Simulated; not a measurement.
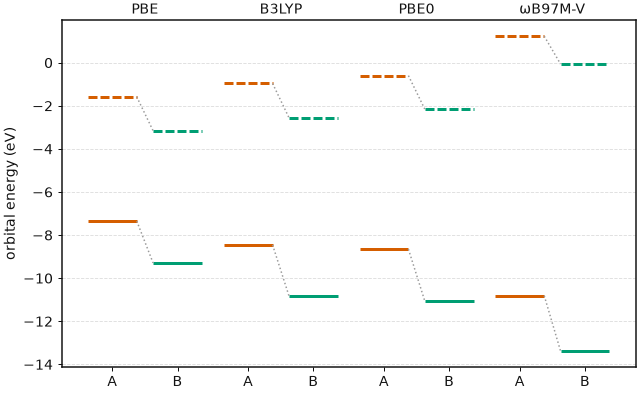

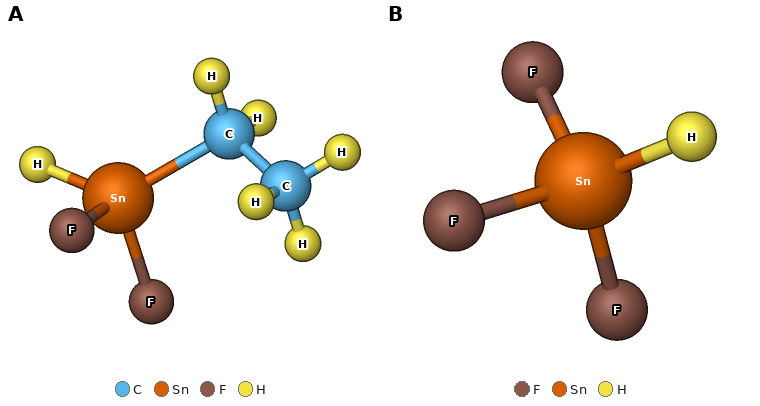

One change: A, C₂H₆F₂Sn (SMILES C[CH2][SnH]([F])[F]), becomes B, SnHF₃ (SMILES [F][SnH]([F])[F]). C₂H₅ on Sn is replaced by F. HOMO (solid) and LUMO (dashed) computed in def2-TZVPP at PBE0-D4/def2-TZVP geometries, both minima by their frequencies, gas phase. Empty levels above zero depend strongly on the basis.

Question: What does the change do to HOMO and LUMO?

Answer: PBE: the HOMO falls by 1.94 eV, the LUMO falls by 1.57 eV, and the separation goes from 5.76 to 6.13 eV. B3LYP: the HOMO falls by 2.35 eV, the LUMO falls by 1.58 eV, and the separation goes from 7.49 to 8.26 eV. PBE0: the HOMO falls by 2.40 eV, the LUMO falls by 1.55 eV, and the separation goes from 8.05 to 8.90 eV. ωB97M-V: the HOMO falls by 2.57 eV, the LUMO falls by 1.29 eV, and the separation goes from 12.04 to 13.32 eV.

Question: Do the functionals agree on the effect?

Answer: They agree on the direction for both levels; the HOMO shift lies between −2.57 and −1.94 eV and the LUMO shift between −1.58 and −1.29 eV, while the separations themselves differ by up to 7.2 eV between functionals.

Caveats: core potentials past krypton; spin-orbit coupling is left out, and with Sn it can shift these values; one conformer of each flexible molecule.
